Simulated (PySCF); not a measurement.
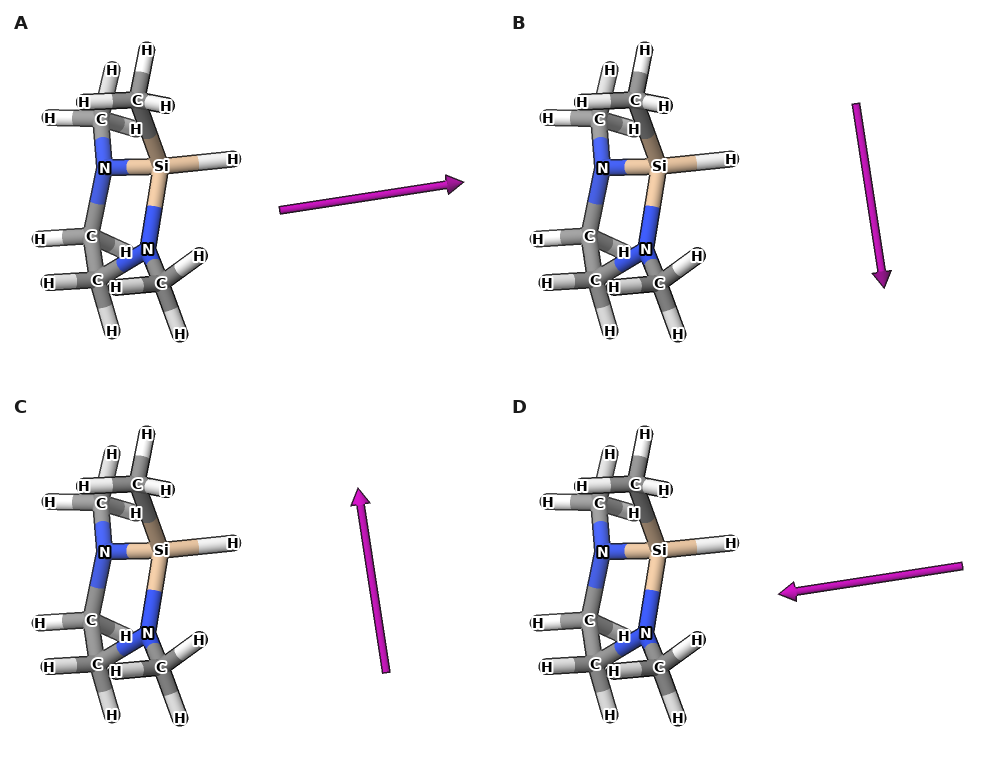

The same molecule four times, each with an arrow. Computed geometry: GFN2-xTB optimisation. No frequency run is at hand to confirm it as a minimum. Properties computed with PBE0/pcSseg-1, gas phase (PySCF 2.14.0).

> Which arrow points along the dipole moment, from the negative to the positive end?

D. The dipole moment is 0.46 D.

The geometry is semi-empirical. Around Si such bond lengths and angles can be off by a tenth of an ångström or more and by several degrees, and values that hang on the shape move with them.

The PBE0/pcSseg-1 NMR shielding run behind this (22 atoms in its input) took 75 s (wall time) on one thread of Arm Neoverse N1, with a peak memory of 0.88 GiB. The host was shared with other jobs.
